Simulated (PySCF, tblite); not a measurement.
# C₅H₇F₃O: geometry, infrared bands and NMR shifts

Aim: predict the infrared bands and NMR shifts of C₅H₇F₃O (`C=C[C@H](CO)C(F)(F)F`).

Computed with tblite 0.8.0 and PySCF 2.14.0, with density-fitted response routines of our own, on a single molecule in the gas phase. Atoms are numbered from 0 throughout.

## Step 1: The molecule as given

16 atoms, charge 0, multiplicity 1; geometry from: force field or distance geometry start.

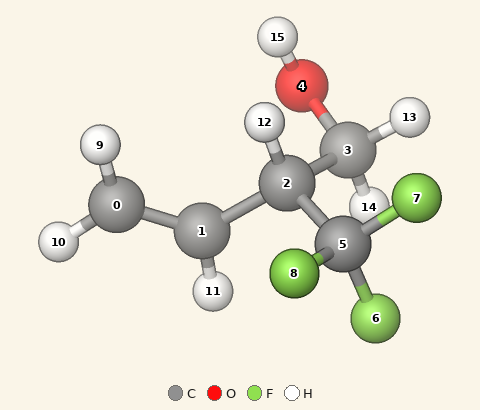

The starting geometry (carbon grey, oxygen red, fluorine green, hydrogen white), atoms numbered.

## Step 2: Geometry optimisation with GFN2-xTB

What the job is given:

```
{"job": {"kind": "relax", "xc": "GFN2-xTB", "basis": "xTB"}, "charge": 0, "multiplicity": 1}
C     -1.933100    -1.148800     0.518400
C     -0.809600    -0.914100    -0.161800
C      0.233700     0.128800     0.234600
C      0.422600     1.151900    -0.913600
O     -0.779100     1.853300    -1.194400
C      1.574000    -0.484200     0.572500
F      2.121400    -1.131400    -0.481600
F      2.463800     0.478700     0.960300
F      1.487200    -1.363900     1.600400
H     -2.217100    -0.584200     1.411400
H     -2.639500    -1.913900     0.184300
H     -0.594000    -1.519800    -1.036100
H     -0.146300     0.675200     1.123600
H      1.186800     1.886800    -0.641200
H      0.748000     0.659700    -1.824800
H     -1.126400     2.234900    -0.363500
```

Command:

```bash
$ OMP_NUM_THREADS=1 python probes_run.py task.json out
```

This one command runs all jobs of the session in turn.

**Question.** This job is followed by: GFN2-xTB harmonic vibrations, gas phase; GIAO PBE0/pcSseg-1 NMR shielding, non-relativistic, gas phase. Predict these results of the whole session: strongest single infrared mode (GFN2-xTB); zero-point energy (GFN2-xTB); ¹³C shifts against TMS (PBE0/pcSseg-1); ¹H shifts against TMS (PBE0/pcSseg-1); ¹⁷O shifts against H2O (PBE0/pcSseg-1); ¹⁹F shifts against CFCl3 (PBE0/pcSseg-1, means over atoms taken as alike).

As calculated:

| quantity | value |
| --- | --- |
| strongest single infrared mode (GFN2-xTB) | 1044 cm⁻¹, 226 km/mol |
| zero-point energy (GFN2-xTB) | 71.6 kcal/mol |
| ¹³C shifts against TMS (PBE0/pcSseg-1) | 141.8, 134.6, 129.8, 65.8, 60.7 ppm |
| ¹H shifts against TMS (PBE0/pcSseg-1) | 6.18, 5.72, 5.65, 4.40, 3.91, 2.54, -0.16 ppm |
| ¹⁷O shifts against H2O (PBE0/pcSseg-1) | 33.0 ppm |
| ¹⁹F shifts against CFCl3 (PBE0/pcSseg-1, means over atoms taken as alike) | -86.3 ppm |

In words: The optimisation took 37 steps and gained 0.111 eV; among the close pairs (by a distance rule), C1–C2 changed most, from 1.527 to 1.503 Å. All 42 modes are real, so the xTB geometry is a minimum. The strongest single mode, at 1044 cm⁻¹, moves mainly C5. GFN2-xTB is a fitted tight-binding method: band positions and strengths are rough. Its intensities can rank the bands wrongly. The most deshielded carbon is C1 (alkene CH), at 141.8 ppm: as expected for a trigonal carbon in a double bond. H11 (hydrogen on an alkene CH) lies farthest downfield among hydrogen, at 6.18 ppm; a vinylic proton, deshielded by the sp2 carbon and the C=C anisotropy.

Wall times with 16 atoms in the input: PBE0/pcSseg-1 NMR shielding in PySCF, 50 s, on one thread of Arm Neoverse N1. Time covers all that its run computed. The hosts were shared with other jobs.
